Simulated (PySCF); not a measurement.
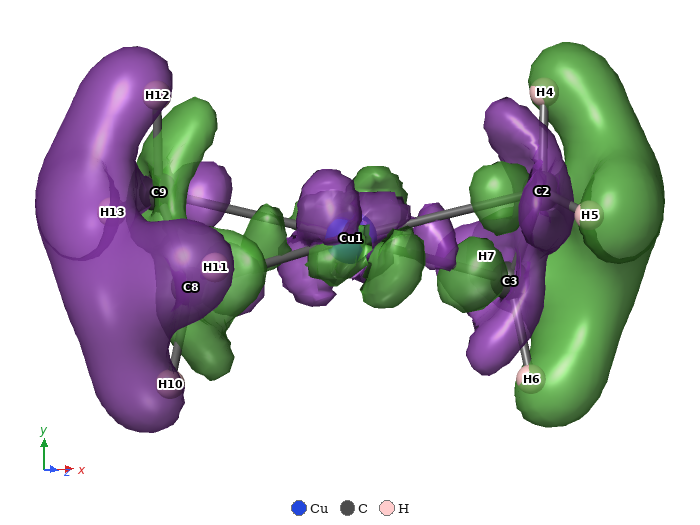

Figure 1: [Cu(C2H4)2]+ (C4H8Cu, charge +1). Change of the electron density in a uniform field of 0.26 V/Å, surfaces at ±0.002 e/Å³ (purple: gain, green: loss).

Method: PBE0/def2-SVPD; geometry: GFN2-xTB; program: PySCF. This is a single-reference result, which may miss multireference character in this system. No frequency check shows the geometry to be a minimum. GFN2-xTB bond lengths at metals and heavier atoms can be off by up to 0.1 Å and shapes distorted, which carries into these values.

The field was applied in both directions; the picture shows the one opposite to the script's first.

### Along which Cartesian direction does the field point?

Along +x: electrons gather on the −x side, against the field.

### What dipole is induced, and what polarisability does it imply?

The induced dipole is 0.90 D (along the field); α along this axis, from the fields in both directions, is 71 bohr³ (10.5 Å³).

Timing: the PySCF run behind this (13 atoms in its input) took 2 min of wall time on one thread of Intel Xeon at 2.5 GHz (Skylake/Cascade Lake). The host was shared, so the time is rough.
